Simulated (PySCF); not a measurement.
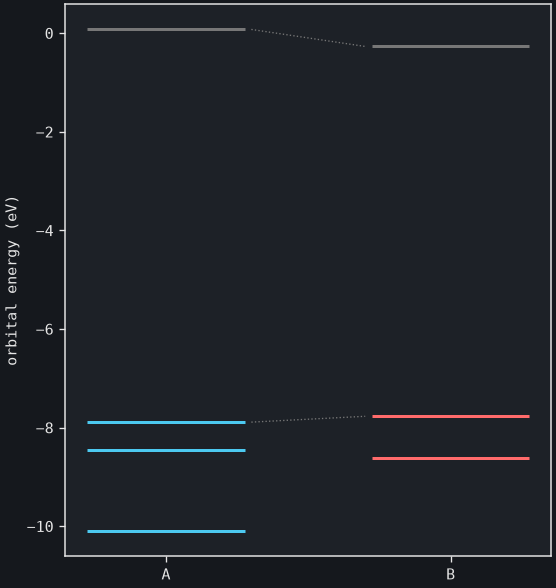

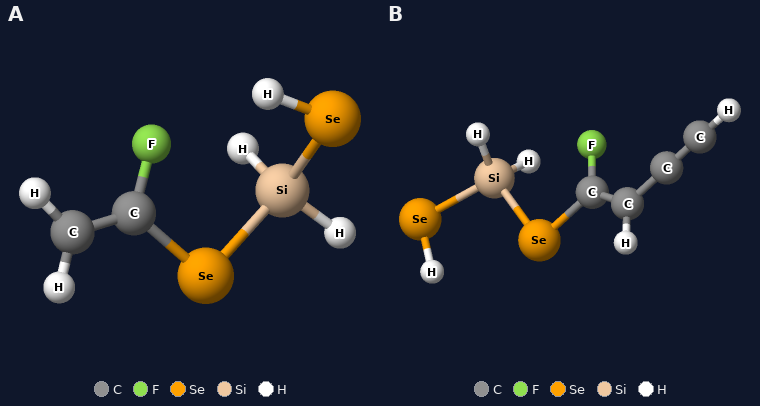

Related molecules: A is C₂H₅FSe₂Si, SMILES C=C(F)[Se][SiH2][SeH]; B is C₄H₅FSe₂Si, SMILES C#C/C=C(\F)[Se][SiH2][SeH]. Frontier orbital energies, CAM-B3LYP/def2-SVPD, PySCF, at a GFN2-xTB geometry (no frequency check); drawn are at most three filled levels and, in grey, the LUMO with any level within 0.03 eV of it; dotted lines join the HOMOs and the LUMOs.

Q: What does the change do to the frontier levels?

A: From A to B the HOMO rises by 0.12 eV and the LUMO falls by 0.34 eV, so the separation goes from 7.96 to 7.50 eV.

Limits of at least one run: empty levels above zero depend strongly on the basis; one conformer of a flexible molecule; spin-orbit coupling is left out, and with Se it can shift these levels and split any degenerate set; the tight-binding geometry is rougher than a DFT one and adds to the error.

Cost: of two timed runs behind this (TDDFT CAM-B3LYP/def2-SVPD; inputs of 11 to 13 atoms), the shorter took 55 s of wall time and the longer 2.5 min, on one thread of Arm Neoverse V2 or Intel Xeon Platinum 8175M. The hosts were shared with other jobs, which can slow a run.
